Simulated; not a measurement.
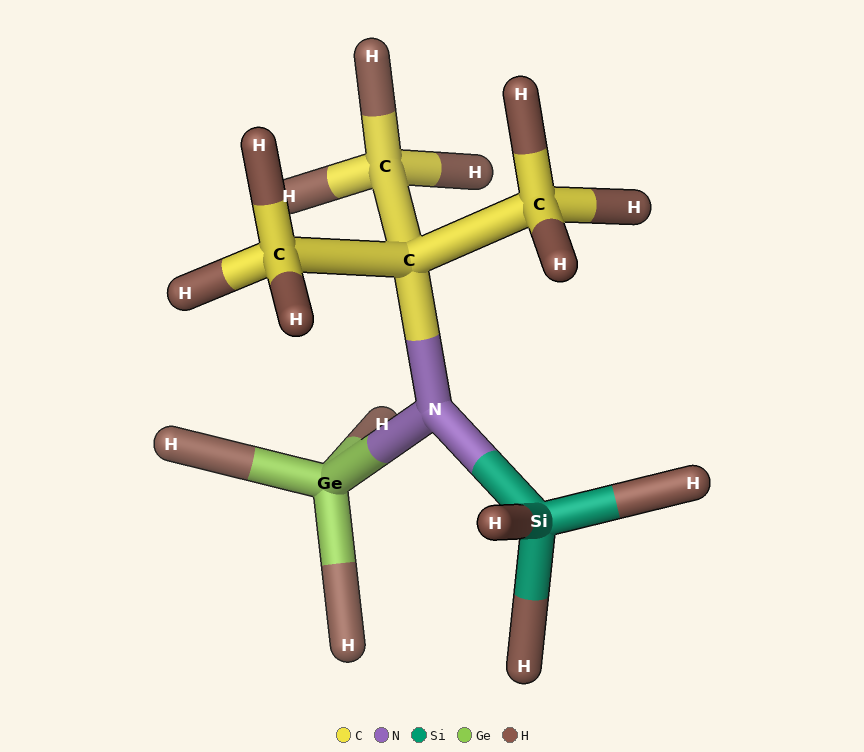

The picture shows the input geometry.

Input file:

```yaml
crystal:
  periodic: [false, false, false]
  atoms:
    - {symbol: C, position_ang: [-0.695924, -1.737543, 0.305317]}
    - {symbol: C, position_ang: [-0.583019, -0.216725, 0.248048]}
    - {symbol: C, position_ang: [-1.635777, 0.331991, -0.714347]}
    - {symbol: C, position_ang: [-0.836216, 0.326445, 1.650840]}
    - {symbol: N, position_ang: [0.772748, 0.167490, -0.216395]}
    - {symbol: Si, position_ang: [1.631014, -0.828550, -1.334867]}
    - {symbol: Ge, position_ang: [1.398463, 1.862780, 0.182689]}
    - {symbol: H, position_ang: [-1.689629, -2.024815, 0.655854]}
    - {symbol: H, position_ang: [-0.559204, -2.192546, -0.680286]}
    - {symbol: H, position_ang: [0.046102, -2.159663, 0.986123]}
    - {symbol: H, position_ang: [-1.582454, 1.421790, -0.767341]}
    - {symbol: H, position_ang: [-1.478306, -0.064855, -1.719839]}
    - {symbol: H, position_ang: [-2.643710, 0.057434, -0.391677]}
    - {symbol: H, position_ang: [-0.074463, -0.029152, 2.348049]}
    - {symbol: H, position_ang: [-1.813747, -0.002947, 2.009891]}
    - {symbol: H, position_ang: [-0.839782, 1.419954, 1.670753]}
    - {symbol: H, position_ang: [2.827038, -0.069088, -1.777025]}
    - {symbol: H, position_ang: [0.819910, -1.177268, -2.539154]}
    - {symbol: H, position_ang: [2.094075, -2.117057, -0.748141]}
    - {symbol: H, position_ang: [1.811767, 1.963175, 1.663409]}
    - {symbol: H, position_ang: [2.615093, 2.121353, -0.713063]}
    - {symbol: H, position_ang: [0.306718, 2.917601, -0.090241]}
basis:
  gaussian: {orbitals: def2-SVP}
hamiltonian: {xc: {name: r2SCAN}}
correlation: {method: rpa}
md: {timestep: 0.5 fs, n_steps: 30, ensemble: nvt_nose_hoover, temperature: 1000, initial_velocities: maxwell_boltzmann, seed: 802}
```

Command:

```sh
dft run in.yaml --threads 4 --pin off --events-out ev --progress --plain --max-ram 66560MiB --backend cuda --devices 0, --max-vram 37GiB
```

Output:

```
Error: forces are implemented only for Hartree–Fock and Kohn–Sham states of molecules, for MP2, coupled cluster and FCI on these and for active spaces without a correction or with SC-NEVPT2: ask for no forces
```

The program refused the input.

The run behind this (22 atoms in its input) lasted 0.05 s of wall time on one NVIDIA H100 GPU, with 4 threads of AMD EPYC 7R13. The host and GPU were shared with other jobs. The program was a development build.
